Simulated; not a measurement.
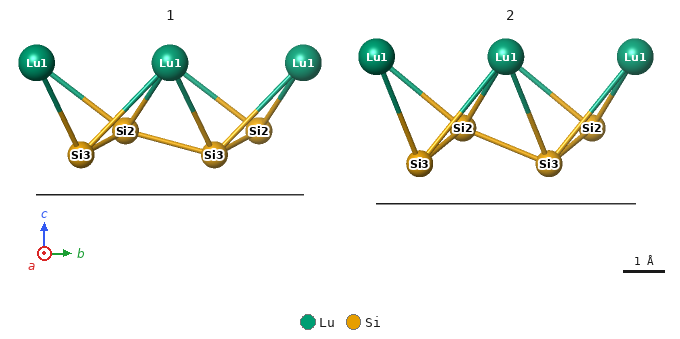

Two geometries of a slab of composition LuSi2 (coarse preliminary run), drawn at one scale. One is the start of a relaxation, the other its converged end. Style: ball-and-stick. Shown: the 2 × 2 repeat of the cell, outlined in the plane, without the vacuum, along the a axis.

Level of theory: DFT PBE+D3(BJ), scalar-relativistic, plane waves, PAW. (plane-wave cutoff 420 eV; k-point mesh 6 × 6 × 1; occupations gaussian; smearing width 0.1 eV; no spin polarisation; cell and atoms relaxed; force threshold 0.05 eV/Å; at most 80 steps)

Q: Which of the two is the end point?

A: Structure 2 is the relaxed one. The largest move relative to the cell and the layer's centre is that of Si3, 0.22 Å along the normal (−c). Largest moves by element: Si 0.22 Å, Lu 0.15 Å. In the plane the drawn cell goes a 7.700 → 7.465 Å (−3.1 %), b 7.700 → 7.465 Å (−3.1 %). Near-neighbour distances that change, for instance: Lu1–Si3 3.199 → 3.435 Å, Si2–Si3 2.302 → 2.332 Å. Bond angles that change, for instance: Lu1–Si3–Si2 118.9° → 106.4°, Lu1–Si3–Lu1 74.0° → 65.8°, Si3–Lu1–Si3 74.0° → 65.8°. After 6 accepted moves (8 points after the start) the energy has fallen by 0.118 eV per cell of the calculation. Largest force component: 0.64 eV/Å at the start, 0.0011 eV/Å at the end. At 2 points the geometry stayed and the basis and grid were re-selected for the new cell (energy shift of 0.7 meV per cell of the calculation at most each time). Cost: 33 s on 2 threads of Arm Neoverse V2 (shared host), peak memory 0.55 GiB.
